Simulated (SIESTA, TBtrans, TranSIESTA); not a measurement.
# Transport through 1 layer of Cu in Pt(100), on the host's in-plane sites, first of a series

How does the conductance change along a series of junctions, the first being 1 layer of Cu in Pt(100), on the host's in-plane sites? The current runs along the third cell vector; the first and last atoms are layers of the leads.

Main program and level: SIESTA 5.4.2, TranSIESTA 5.4.2 and TBtrans 5.4.2; LDA, numerical atomic orbitals (SZP), PseudoDojo norm-conserving files converted to PSML; Green functions with half-infinite leads, in the first sound run; inputs show where later runs differ.

## (1) Set-up

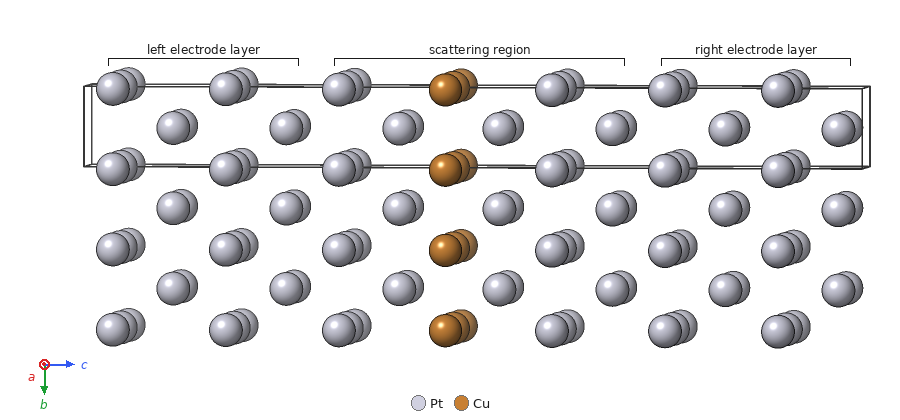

The starting structure, seen from the side, with the c axis across the page (platinum light grey, copper orange). 2×3×1 cells are drawn. Some periodic images of atoms are drawn too.

The cell holds 14 atoms: 13 Pt and 1 Cu. Cell: a = 2.807 Å, b = 2.807 Å, c = 27.335 Å, α = 90.0°, β = 90.0°, γ = 90.0°. Regions: left electrode layer, 4 atoms (4 Pt); scattering region, 6 atoms (5 Pt and 1 Cu); right electrode layer, 4 atoms (4 Pt). The structure's axis is c.

Coordinates:

```xyz
14
Lattice="2.8072 0.0000 0.0000 0.0000 2.8072 0.0000 0.0000 0.0000 27.3350" Properties=species:S:1:pos:R:3 pbc="T T T"
Pt    0.0000    0.0000    0.9925
Pt    1.4036    1.4036    2.9775
Pt    0.0000    0.0000    4.9625
Pt    1.4036    1.4036    6.9475
Pt    0.0000    0.0000    8.9325
Pt    1.4036    1.4036   10.9175
Cu    0.0000    0.0000   12.6750
Pt    1.4036    1.4036   14.4325
Pt    0.0000    0.0000   16.4175
Pt    1.4036    1.4036   18.4025
Pt    0.0000    0.0000   20.3875
Pt    1.4036    1.4036   22.3725
Pt    0.0000    0.0000   24.3575
Pt    1.4036    1.4036   26.3425
```

## (2) One principal layer of the lead

First the electrode alone: a periodic run of one principal layer, saved for the self-energies. Its Fermi level is the reference for all that follows.

ELEC.fdf

```
SystemLabel ELEC
NumberOfAtoms 4
NumberOfSpecies 2
%block ChemicalSpeciesLabel
  1 78 Pt
  2 29 Cu
%endblock ChemicalSpeciesLabel
LatticeConstant 1.0 Ang
%block LatticeVectors
  2.807214 0.000000 0.000000
  0.000000 2.807214 0.000000
  0.000000 0.000000 7.940000
%endblock LatticeVectors
AtomicCoordinatesFormat Ang
%block AtomicCoordinatesAndAtomicSpecies
  0.000000 0.000000 0.992500 1
  1.403607 1.403607 2.977500 1
  0.000000 0.000000 4.962500 1
  1.403607 1.403607 6.947500 1
%endblock AtomicCoordinatesAndAtomicSpecies
XC.Functional LDA
XC.Authors PW92
PAO.BasisSize SZP
PAO.EnergyShift 0.01 Ry
PAO.SplitNorm 0.15
Mesh.Cutoff 300 Ry
ElectronicTemperature 300 K
Spin non-polarized
MaxSCFIterations 200
SCF.MustConverge true
SCF.DM.Tolerance 0.0001
SCF.H.Tolerance 0.001 eV
SCF.Mixer.Method Pulay
SCF.Mixer.Weight 0.05
SCF.Mixer.History 10
WriteMullikenPop 1
%block kgrid.MonkhorstPack
  10 0 0 0.0
  0 10 0 0.0
  0 0 12 0.0
%endblock kgrid.MonkhorstPack
Diag.ParallelOverK true
TS.HS.Save true
TS.DE.Save true
```

Started as:

```
$ OMP_NUM_THREADS=1 mpirun -n 4 siesta ELEC.fdf > s0.lead.out
```

The log of the run:

```text
[set-up: chosen lines alone; mixer, timer, moment and ruler lines and repeats of a warning are left out throughout]
                           *  WELCOME TO SIESTA  *
reinit: Reading from file ELEC.fdf
reinit: System Label: ELEC
Semicore shell(s) with  8 electrons included in the valence for Pt
Semicore shell(s) with  8 electrons included in the valence for Cu
%block PAO.Basis                 # Define Basis set
# WARNING: This information might be incomplete!
Pt                    5                    # Species label, number of l-shells
 n=5   0   1                         # n, l, Nzeta
   2.496
   1.000
 n=6   0   1                         # n, l, Nzeta
   6.317
   1.000
 n=5   1   1                         # n, l, Nzeta
   2.949
   1.000
 n=6   1   1                         # n, l, Nzeta
   6.317
   1.000
 n=5   2   1                         # n, l, Nzeta
   4.859
   1.000
Cu                    5                    # Species label, number of l-shells
 n=3   0   1                         # n, l, Nzeta
   2.156
   1.000
 n=4   0   1                         # n, l, Nzeta
   6.229
   1.000
 n=3   1   1                         # n, l, Nzeta
   2.393
   1.000
 n=4   1   1                         # n, l, Nzeta
   6.229
   1.000
 n=3   2   1                         # n, l, Nzeta
   4.057
   1.000
%endblock PAO.Basis
siesta: System type = bulk
initatomlists: Number of atoms, orbitals, and projectors:      4    52   128
redata: Spin configuration                          = none
redata: Mesh Cutoff                                 =   300.0000 Ry
redata: Max. number of SCF Iter                     =      200
Total number of electrons:    72.000000
siesta: k-grid: Number of k-points = 660
Attempting to read DM from file... Failed...
InitMesh: MESH = 30 x 30 x 90 = 81000
InitMesh: Mesh cutoff (required, used) =   300.000   315.641 Ry
[...]
iscf     Eharris(eV)        E_KS(eV)     FreeEng(eV)     dDmax    Ef(eV) dHmax(eV)
   scf:    1   -14207.843772   -14214.384098   -14214.399449  0.678889  0.168712  8.021624
   scf:    2   -14215.821515   -14215.108384   -14215.123844  0.017288 -0.051601  7.387899
   scf:    3   -14221.656526   -14219.331181   -14219.347162  0.156080 -2.606608  0.322764
   scf:    4   -14219.326526   -14219.337000   -14219.352338  0.014241 -2.396957  0.342354
   scf:    5   -14219.348087   -14219.344118   -14219.359795  0.008660 -2.514016  0.009884
   scf:    6   -14219.343789   -14219.344003   -14219.359613  0.001327 -2.495219  0.048029
   scf:    7   -14219.344249   -14219.344145   -14219.359793  0.000820 -2.506079  0.015809
mix: Pulay -- inversion failed, > SVD [rank/size] 4 / 6
   scf:    8   -14219.344155   -14219.344150   -14219.359803  0.000113 -2.507562  0.011460
   scf:    9   -14219.344151   -14219.344151   -14219.359804  0.000016 -2.507805  0.010750
   scf:   10   -14219.344151   -14219.344151   -14219.359805  0.000011 -2.507981  0.010236
   scf:   11   -14219.344151   -14219.344151   -14219.359806  0.000010 -2.508148  0.009750
   scf:   12   -14219.344144   -14219.344149   -14219.359813  0.000194 -2.511043  0.000995
   scf:   13   -14219.344146   -14219.344147   -14219.359814  0.000024 -2.511420  0.000251
SCF Convergence by DM+H criterion
max |DM_out - DM_in|         :     0.0000236373
max |H_out - H_in|      (eV) :     0.0002511030
SCF cycle converged after 13 iterations
[...]
siesta: E_KS(eV) =           -14219.3441
[...]
Max    0.000325    constrained
[...]
siesta: Final energy (eV):
siesta:  Band Struct. =   -2372.166884
siesta:       Kinetic =    4035.168699
siesta:       Hartree =    2114.429024
siesta:         Edftu =       0.000000
siesta:       Eso     =       0.000000
siesta:    Ext. field =       0.000000
siesta:         Exch. =   -2361.171466
siesta:         Corr. =    -207.569539
siesta:     Bulk bias =       0.000000
siesta:   Exch.-corr. =   -2568.741006
siesta:  Ion-electron =   -8784.790664
siesta:       Ion-ion =   -9015.410200
siesta:       Ekinion =       0.000000
siesta: D3 dispersion =       0.000000
siesta:         Total =  -14219.344147
siesta:         Fermi =      -2.511420
[...]
WARNING: BASIS_ENTHALPY and BASIS_HARRIS_ENTHALPY files are deprecated. They will be removed in future releases.
[...]
Mulliken Atomic Populations:
Atom #   charge [q] valence [e]  Species
     1    -0.000000   18.000000  Pt
     2    -0.000000   18.000000  Pt
     3     0.000000   18.000000  Pt
     4     0.000000   18.000000  Pt
--------------------
 Total    -0.000000
[...]
Job completed
Job completed
```

The job ended after 9.5 s (4 MPI ranks of Arm Neoverse V1, shared host; peak memory 0.66 GiB).

This step gave:

```yaml
free_energy: -14219.3598 eV
fermi_energy: -2.511 eV
orbitals: 52
largest_coupling_past_the_next_principal_layer: 0 eV
```

SIESTA lists orbital radii in bohr. The longest on the lead's atoms, 6.32 bohr, is 3.34 Å, so two such orbitals overlap up to 6.69 Å; the nearest atoms of layers two apart are 10.12 Å apart. The projectors of the pseudopotentials let the Hamiltonian reach a little farther than the overlap.

A principal layer may touch only the next one. The stored Hamiltonian has no element past the next layer.

## (3) Self-consistent junction, 0 V, 14 atoms, case layers 1

This step: LDA, numerical atomic orbitals (SZP), PseudoDojo norm-conserving files converted to PSML; open system by non-equilibrium Green functions (TranSIESTA 5.4.2).

Now the junction itself. A periodic cycle gives a start, then the density is found from Green functions with open boundaries, summed on a complex contour that starts below the deepest valence shell.

DEV.fdf

```
SystemLabel DEV
NumberOfAtoms 14
NumberOfSpecies 2
%block ChemicalSpeciesLabel
  1 78 Pt
  2 29 Cu
%endblock ChemicalSpeciesLabel
LatticeConstant 1.0 Ang
%block LatticeVectors
  2.807214 0.000000 0.000000
  0.000000 2.807214 0.000000
  0.000000 0.000000 27.335006
%endblock LatticeVectors
AtomicCoordinatesFormat Ang
%block AtomicCoordinatesAndAtomicSpecies
  0.000000 0.000000 0.992500 1
  1.403607 1.403607 2.977500 1
  0.000000 0.000000 4.962500 1
  1.403607 1.403607 6.947500 1
  0.000000 0.000000 8.932500 1
  1.403607 1.403607 10.917500 1
  0.000000 0.000000 12.675003 2
  1.403607 1.403607 14.432506 1
  0.000000 0.000000 16.417506 1
  1.403607 1.403607 18.402506 1
  0.000000 0.000000 20.387506 1
  1.403607 1.403607 22.372506 1
  0.000000 0.000000 24.357506 1
  1.403607 1.403607 26.342506 1
%endblock AtomicCoordinatesAndAtomicSpecies
XC.Functional LDA
XC.Authors PW92
PAO.BasisSize SZP
PAO.EnergyShift 0.01 Ry
PAO.SplitNorm 0.15
Mesh.Cutoff 300 Ry
ElectronicTemperature 300 K
Spin non-polarized
MaxSCFIterations 200
SCF.MustConverge true
SCF.DM.Tolerance 0.002
SCF.H.Tolerance 0.03 eV
TS.SCF.DM.Tolerance 0.0001
TS.SCF.H.Tolerance 2.205e-04 Ry
SCF.Mixer.Method Pulay
SCF.Mixer.Weight 0.05
SCF.Mixer.History 10
WriteMullikenPop 1
%block kgrid.MonkhorstPack
  10 0 0 0.0
  0 10 0 0.0
  0 0 2 0.0
%endblock kgrid.MonkhorstPack
%block TS.Elecs
  Left
  Right
%endblock TS.Elecs
%block TS.Elec.Left
  HS ELEC.TSHS
  DM-init bulk
  chemical-potential Left
  semi-inf-direction -A3
  electrode-position 1
  bulk true
  Eta 0.0001 eV
  Out-of-core true
  tbt.Out-of-core false
%endblock TS.Elec.Left
%block TS.Elec.Right
  HS ELEC.TSHS
  DM-init bulk
  chemical-potential Right
  semi-inf-direction +A3
  electrode-position end -1
  bulk true
  Eta 0.0001 eV
  Out-of-core true
  tbt.Out-of-core false
%endblock TS.Elec.Right
%block TS.ChemPots
  Left
  Right
%endblock TS.ChemPots
%block TS.ChemPot.Left
  mu V/2
  contour.eq
    begin
      C-Left
      T-Left
    end
%endblock TS.ChemPot.Left
%block TS.Contour.C-Left
  part circle
  from -130.0 eV + V/2 to -10 kT + V/2
  points 40
  method g-legendre
%endblock TS.Contour.C-Left
%block TS.Contour.T-Left
  part tail
  from prev to inf
  points 10
  method g-fermi
%endblock TS.Contour.T-Left
%block TS.ChemPot.Right
  mu -V/2
  contour.eq
    begin
      C-Right
      T-Right
    end
%endblock TS.ChemPot.Right
%block TS.Contour.C-Right
  part circle
  from -130.0 eV - V/2 to -10 kT - V/2
  points 40
  method g-legendre
%endblock TS.Contour.C-Right
%block TS.Contour.T-Right
  part tail
  from prev to inf
  points 10
  method g-fermi
%endblock TS.Contour.T-Right
TS.Elecs.Neglect.Principal true
TS.Contours.Eq.Pole 2.5 eV
%block TS.Contours.nEq
  neq
%endblock TS.Contours.nEq
%block TS.Contour.nEq.neq
  part line
  from -|V|/2 - 5 kT to |V|/2 + 5 kT
  delta 0.02 eV
  method mid-rule
%endblock TS.Contour.nEq.neq
Diag.ParallelOverK true
SaveElectrostaticPotential true
DM.UseSaveDM true
SolutionMethod transiesta
TS.Voltage 0 eV
TS.SCF.dQ.Converge false
TS.Contours.nEq.Eta 0.005 eV
```

Started as:

```
$ OMP_NUM_THREADS=1 mpirun -n 4 siesta DEV.fdf > s0.scf0.out
```

The log of the run:

```text
[set-up: chosen lines alone; mixer, timer, moment and ruler lines and repeats of a warning are left out throughout]
                           *  WELCOME TO SIESTA  *
reinit: Reading from file DEV.fdf
reinit: System Label: DEV
Semicore shell(s) with  8 electrons included in the valence for Pt
Semicore shell(s) with  8 electrons included in the valence for Cu
# WARNING: This information might be incomplete!
siesta: System type = bulk
initatomlists: Number of atoms, orbitals, and projectors:     14   182   434
redata: Spin configuration                          = none
redata: Mesh Cutoff                                 =   300.0000 Ry
redata: Max. number of SCF Iter                     =      200
Total number of electrons:   253.000000
siesta: k-grid: Number of k-points = 116
Electrode: Left has very few k-points in the semi-infinite direction, at least 20 is recommended.
ts: Voltage                                         =    0.0000 Volts
ts: Electronic temperature                          =  300.000000 K
ts: Solution method                                 =    BTD
ts:           >> Electrodes <<
ts: >> Left
ts:   Semi-infinite direction for electrode         = negative wrt. E3
ts:   Chemical shift                                =    0.000000 eV
ts:   Electronic temperature                        =  300.000000 K
ts:   Bulk H, S in electrode region                 =    T
ts: >> Right
ts:   Semi-infinite direction for electrode         = positive wrt. E3
ts:   Chemical shift                                =    0.000000 eV
ts:   Electronic temperature                        =  300.000000 K
ts:   Bulk H, S in electrode region                 =    T
ts:            >> Residual contour <<
ts:    Number of poles                              =   16
ts:          >> Equilibrium contour <<
 Left principal cell is perfect!
 Right principal cell is perfect!
Attempting to read DM, EDM from TSDE file... Failed...
Attempting to read DM from file... Failed...
transiesta: Initialization run using siesta
InitMesh: MESH = 30 x 30 x 288 = 259200
InitMesh: Mesh cutoff (required, used) =   300.000   306.795 Ry
[...]
iscf     Eharris(eV)        E_KS(eV)     FreeEng(eV)     dDmax    Ef(eV) dHmax(eV)
   scf:    1   -45487.245963   -49406.160944   -49406.181184  1.927370  0.646946726.861068
   scf:    2    62527.752918   -17384.096581   -17384.113607 12.249820 -5.813118**********
   scf:    3   -56725.729016   -49688.243343   -49688.266287 11.260864  0.613020478.858577
   scf:    4   -51751.675105   -51033.459735   -51033.500141  0.691317 -0.342572245.175144
   scf:    5   -50994.953399   -51049.796283   -51049.844356  0.267144 -0.511100274.989925
   scf:    6   -50044.421572   -51079.999219   -51080.034769  0.402937 -0.200514242.701857
   scf:    7   -44576.737006   -49535.984909   -49536.009746  0.642731 -1.502018655.922276
   scf:    8   -49268.394059   -49406.030257   -49406.058760  0.068103 -1.696747672.629251
   scf:    9   -51901.047229   -50941.214616   -50941.246768  0.240771 -1.735392296.772485
   scf:   10   -44211.794263   -49517.275853   -49517.309725  0.690610 -0.277359687.673851
   scf:   11   -33487.794071   -42829.600425   -42829.610199  1.475899  2.012482**********
   scf:   12   -47563.163967   -45313.622974   -45313.648134  0.450545  1.386689**********
[... 59 further cycles ...]
ts-scf:    3   -61113.799359   -61118.304402   -61118.304402  0.112680 -3.266807  3.759424
ts-q:         D        E1        C1        E2        C2         dQ
ts-q:   108.248    71.229     0.767    71.229     0.776  0.204E-01
ts-scf:    4   -61118.636935   -61118.530159   -61118.530159  0.007643 -3.266807  1.360221
ts-q:   108.226    71.229     0.768    71.229     0.775 -0.256E-02
ts-scf:    5   -61118.348960   -61118.455189   -61118.455189  0.002953 -3.266807  0.209099
ts-q:   108.227    71.229     0.768    71.229     0.775 -0.167E-02
ts-scf:    6   -61118.445255   -61118.449887   -61118.449887  0.000257 -3.266807  0.132681
ts-q:   108.232    71.229     0.768    71.229     0.774  0.206E-02
ts-scf:    7   -61118.394435   -61118.420977   -61118.420977  0.000546 -3.266807  0.127930
ts-q:   108.229    71.229     0.768    71.229     0.774 -0.110E-02
ts-scf:    8   -61118.378408   -61118.400988   -61118.400988  0.000354 -3.266807  0.053088
ts-q:   108.239    71.229     0.767    71.229     0.774  0.847E-02
ts-scf:    9   -61118.392106   -61118.394436   -61118.394436  0.000957 -3.266807  0.472431
ts-q:   108.228    71.229     0.767    71.229     0.773 -0.256E-02
ts-scf:   10   -61118.294439   -61118.349698   -61118.349698  0.001295 -3.266807  0.129938
ts-q:   108.233    71.229     0.767    71.229     0.774  0.282E-02
ts-scf:   11   -61118.384068   -61118.365224   -61118.365224  0.000622 -3.266807  0.173284
ts-q:   108.236    71.229     0.767    71.229     0.774  0.506E-02
ts-scf:   12   -61118.380883   -61118.372355   -61118.372355  0.000168 -3.266807  0.277481
ts-q:   108.230    71.229     0.767    71.229     0.773 -0.265E-03
ts-scf:   13   -61118.337559   -61118.357142   -61118.357142  0.000526 -3.266807  0.001781
ts-q:   108.230    71.229     0.767    71.229     0.773 -0.246E-03
ts-scf:   14   -61118.357458   -61118.357293   -61118.357293  0.000007 -3.266807  0.001180
SCF Convergence by DM+H criterion
max |DM_out - DM_in|         :     0.0000066939
max |H_out - H_in|      (eV) :     0.0011800367
     Q(TS) - Q(dev)          :    -0.0002456816
SCF cycle converged after 14 iterations
[...]
siesta: E_KS(eV) =           -51366.9649
[...]
Max    0.075383    constrained
[...]
Max    0.075383    constrained
[...]
transiesta: Charge distribution, target =    253.00000
Total charge                  [Q]  :    252.99975
Device                        [D]  :    108.23041
Left                          [E1] :    71.22856
Left                 / device [C1] :     0.76732
Right                         [E2] :    71.22856
Right                / device [C2] :     0.77347
Other                         [O]  :      0.77144
Excess charge                [dQ]  : -2.45682E-04
[...]
siesta: Final energy (eV):
siesta:  Band Struct. =   -8610.213581
siesta:       Kinetic =   15467.741507
siesta:       Hartree =    8859.812606
siesta:         Edftu =       0.000000
siesta:       Eso     =       0.000000
siesta:    Ext. field =       0.000000
siesta:         Exch. =   -8254.480997
siesta:         Corr. =    -719.662438
siesta:     Bulk bias =       0.000000
siesta:   Exch.-corr. =   -8974.143435
siesta:  Ion-electron =  -35130.013951
siesta:       Ion-ion =  -31590.361595
siesta:       Ekinion =       0.000000
siesta: D3 dispersion =       0.000000
siesta:         Total =  -51366.964869
ts:         E-dN  =       0.000000
ts:     Band Stru =   -3759.310557
ts:       Kinetic =    7405.749462
ts:      Ion-elec =  -36819.414331
ts:         Total =  -61118.357293
siesta:         Fermi =      -3.266807
siesta: Atomic forces (eV/Ang):
siesta:      1    0.000000   -0.000000   -0.001722
siesta:      2   -0.000000    0.000000   -0.010493
siesta:      3    0.000000    0.000000   -0.007339
siesta:      4   -0.000000    0.000000   -0.011784
siesta:      5    0.000000   -0.000000   -0.057285
siesta:      6    0.000000    0.000000    0.064609
siesta:      7   -0.000000   -0.000000    0.001055
siesta:      8    0.000000    0.000000   -0.063576
siesta:      9    0.000000    0.000000    0.071181
siesta:     10    0.000000   -0.000000    0.075383
siesta:     11   -0.000000   -0.000000   -0.074492
siesta:     12    0.000000    0.000000    0.002682
siesta:     13    0.000000    0.000000    0.010582
siesta:     14   -0.000000   -0.000000    0.001696
siesta: ----------------------------------------
siesta:    Tot   -0.000000   -0.000000    0.000498
[...]
WARNING: BASIS_ENTHALPY and BASIS_HARRIS_ENTHALPY files are deprecated. They will be removed in future releases.
[...]
Mulliken Atomic Populations:
Atom #   charge [q] valence [e]  Species
     1    -0.000000   18.000000  Pt
     2    -0.000000   18.000000  Pt
     3     0.000016   17.999984  Pt
     4     0.002048   17.997952  Pt
     5     0.012831   17.987169  Pt
     6    -0.040095   18.040095  Pt
     7     0.050655   18.949345  Cu
     8    -0.040095   18.040095  Pt
     9     0.011604   17.988396  Pt
    10     0.004293   17.995707  Pt
    11    -0.001054   18.001054  Pt
    12     0.000043   17.999957  Pt
    13     0.000000   18.000000  Pt
    14     0.000000   18.000000  Pt
--------------------
 Total     0.000246
[...]
Job completed
Job completed
```

Wall time 2.2 min (4 MPI ranks); peak memory 0.78 GiB.

This step gave:

```yaml
orbitals: 182
excess_charge_of_the_open_region: -2.46e-4 e
```

The open region is not held to a fixed charge; it ends 2.5e-4 electron under neutrality, which is small.

(Continued in part 2 of 4.)

[Logs are printed without paths, hosts, clocks, repeated set-up lines and the standing remarks that a program may print on its own settings, such as how far it seeks lower states.]

[Hosts, paths, dates, database ids (printed as entryN), source tags and the programs' standing remarks are cut or masked in the printed files.]

[The hand estimate by Mott's formula is printed only where it lies within 25 % of the full integral.]
